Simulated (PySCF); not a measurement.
C7H8O3S: NMR shielding calculation

The run: NMR shielding calculation of C7H8O3S, SMILES C=C1C=CC(S(=O)(=O)O)=C1C. Method and program: GIAO PBE0/pcSseg-1 NMR shielding, non-relativistic, IEF-PCM cyclohexane (PySCF 2.14.0).

The geometry comes from this level: PBE0-D3(BJ)/def2-SVP. It belongs to a series of runs on one base structure; here: solvent cyclohexane. Figures and captions count atoms from 1; the log counts them from 0 in places.

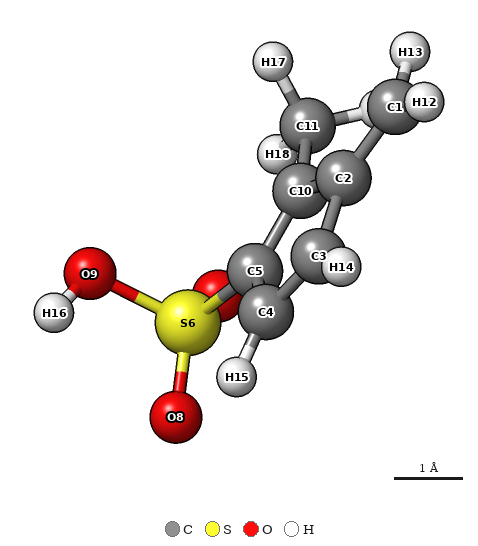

The structure (ball-and-stick view, seen at a tilt; atoms are numbered from 1 in the order of the input).

The input
```
{"job": {"kind": "nmr", "xc": "PBE0", "basis": "pcSseg-1", "solvent": "cyclohexane", "pop": true}, "charge": 0, "multiplicity": 1}
C      2.757060     0.534773     0.326959
C      1.605594    -0.043523    -0.055608
C      1.446050    -1.345891    -0.712771
C      0.127076    -1.550766    -0.920121
C     -0.602765    -0.386077    -0.401840
S     -2.350314    -0.306687    -0.456766
O     -2.795097     1.068104    -0.472123
O     -2.807639    -1.277166    -1.436435
O     -2.778107    -0.883018     1.003313
C      0.253087     0.535618     0.122691
C     -0.030855     1.842484     0.769320
H      3.718296     0.039567     0.166518
H      2.770918     1.515996     0.808425
H      2.268585    -2.003645    -0.990746
H     -0.354423    -2.399253    -1.404624
H     -2.970763    -1.826549     0.894448
H      0.227685     1.809637     1.840492
H     -1.090432     2.105110     0.672778
H      0.570696     2.644211     0.313204
```

The first line tells a small driver script what to run in PySCF; the rest is the geometry in Å.

Run on 1 CPU thread, shared host.

Launch command:
```bash
OMP_NUM_THREADS=1 python <driver script> task.json out
```

Output
```
coarse grid: 17448 points
cycle   1  E = -894.1794513331  dE =  2.564e+00  |g| = 1.231e+00  |ddm| = 4.645e+00
cycle   2  E = -893.6665860879  dE =  5.129e-01  |g| = 2.100e+00  |ddm| = 3.351e+00
cycle   3  E = -894.4385532749  dE = -7.720e-01  |g| = 2.578e-01  |ddm| = 2.489e+00
cycle   4  E = -894.4512119829  dE = -1.266e-02  |g| = 1.048e-01  |ddm| = 3.514e-01
cycle   5  E = -894.4533811751  dE = -2.169e-03  |g| = 3.461e-02  |ddm| = 1.078e-01
cycle   6  E = -894.4536721691  dE = -2.910e-04  |g| = 9.395e-03  |ddm| = 3.741e-02
cycle   7  E = -894.4536916660  dE = -1.950e-05  |g| = 3.029e-03  |ddm| = 1.075e-02
cycle   8  E = -894.4536934097  dE = -1.744e-06  |g| = 7.345e-04  |ddm| = 3.206e-03
final grid: 166808 points
cycle   9  E = -894.5522786044  dE = -3.848e-05  |g| = 1.120e-02  |ddm| = 4.717e-02
cycle  10  E = -894.5522571962  dE =  2.141e-05  |g| = 1.516e-02  |ddm| = 2.942e-02
cycle  11  E = -894.5523047259  dE = -4.753e-05  |g| = 2.444e-03  |ddm| = 1.814e-02
cycle  12  E = -894.5523060083  dE = -1.282e-06  |g| = 4.069e-04  |ddm| = 2.415e-03
cycle  13  E = -894.5523060378  dE = -2.948e-08  |g| = 2.198e-04  |ddm| = 5.451e-04
cycle  14  E = -894.5523060494  dE = -1.160e-08  |g| = 3.546e-05  |ddm| = 2.153e-04
cycle  15  E = -894.5523060496  dE = -1.960e-10  |g| = 2.178e-05  |ddm| = 4.962e-05
```

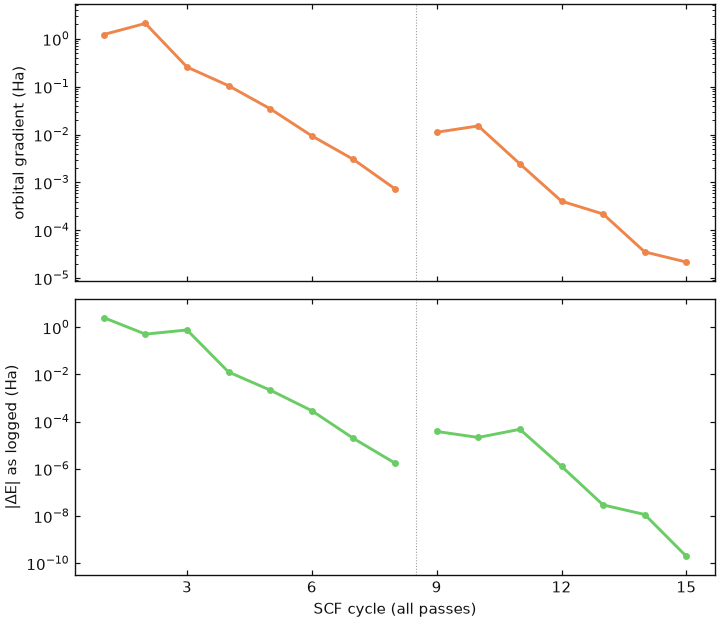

Convergence of the self-consistent field: orbital gradient and size of the energy change against the SCF cycle. The dotted line marks the change from a coarse to the final integration grid. The first 8 cycles use a coarse grid, the final grid takes over at cycle 9, and the field converges after 15 cycles in all.

```
converged SCF energy = -894.5523060496

GIAO shielding tensors (ppm)
atom      isotropic    diamagn.    paramagn.     s11        s22        s33       span
  0 C       42.853     252.474    -209.621    -60.234     23.561    165.233    225.466
  1 C       25.223     263.352    -238.129    -76.427     21.900    130.198    206.625
  2 C       56.176     252.875    -196.698    -43.237     65.274    146.492    189.729
  3 C       46.281     251.187    -204.905    -56.051     55.622    139.273    195.324
  4 C       40.353     274.515    -234.161    -29.846     58.862     92.043    121.889
  5 S      182.942    1049.354    -866.412     28.792    166.416    353.618    324.826
  6 O      107.202     401.696    -294.494     80.823    106.248    134.535     53.712
  7 O       89.776     399.920    -310.143     49.164     91.440    128.724     79.560
  8 O      105.265     393.234    -287.968      3.426     46.340    266.030    262.604
  9 C       36.511     260.475    -223.964    -60.435     22.488    147.480    207.915
 10 C      173.696     248.773     -75.077    154.882    181.185    185.021     30.139
 11 H       24.685      28.619      -3.934     22.432     23.322     28.302      5.870
 12 H       24.453      31.095      -6.642     21.597     22.691     29.072      7.475
 13 H       24.895      32.518      -7.623     23.301     24.481     26.903      3.602
 14 H       24.502      33.193      -8.692     22.258     23.609     27.638      5.380
 15 H       26.289      29.480      -3.191     21.482     22.230     35.157     13.675
 16 H       29.257      29.971      -0.715     25.323     26.604     35.843     10.520
 17 H       27.709      31.073      -3.364     20.972     28.640     33.515     12.543
 18 H       29.074      29.904      -0.830     24.263     27.390     35.569     11.307
```

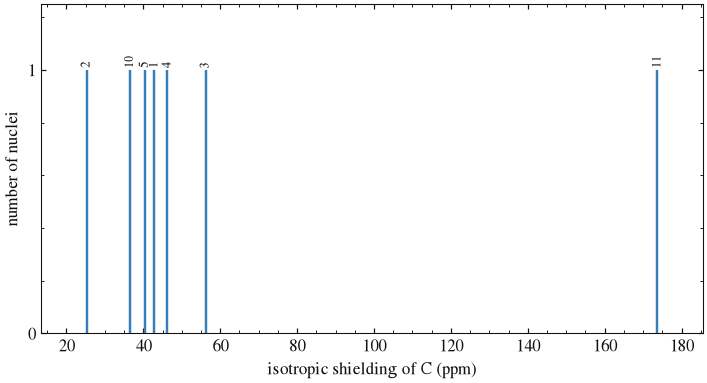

Isotropic shieldings of the carbon nuclei in this fixed geometry, labelled by atom number; shielding grows to the right, so chemical shift grows to the left. The least shielded is C2 (25.2 ppm), the most shielded C11 (173.7 ppm).

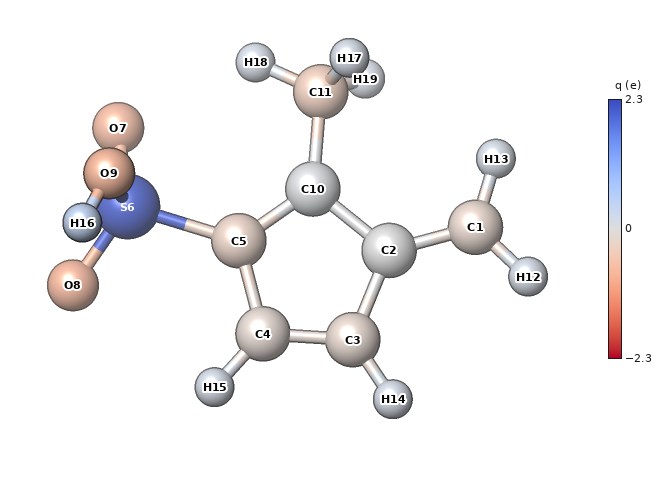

IAO charges, as the colour of each atom (ball-and-stick view, seen at a tilt; atoms are numbered from 1 in the order of the input). By element: C −0.43 to +0.04, S +2.15, O −0.88 to −0.73 and H +0.16 to +0.39 e.

Summary

- outcome: converged
- total energy: −894.552306 hartree
- HOMO: −6.85 eV
- LUMO: −2.64 eV
- dipole moment: 5.99 D
- isotropic shielding, C: 25.2 to 173.7 ppm
- isotropic shielding, S: 182.9 ppm
- isotropic shielding, O: 89.8 to 107.2 ppm
- isotropic shielding, H: 24.5 to 29.3 ppm
- wall time: 94 s
- peak memory: 1.2 GiB

Hardware: one thread of Arm Neoverse N1. The machine was shared with other jobs.
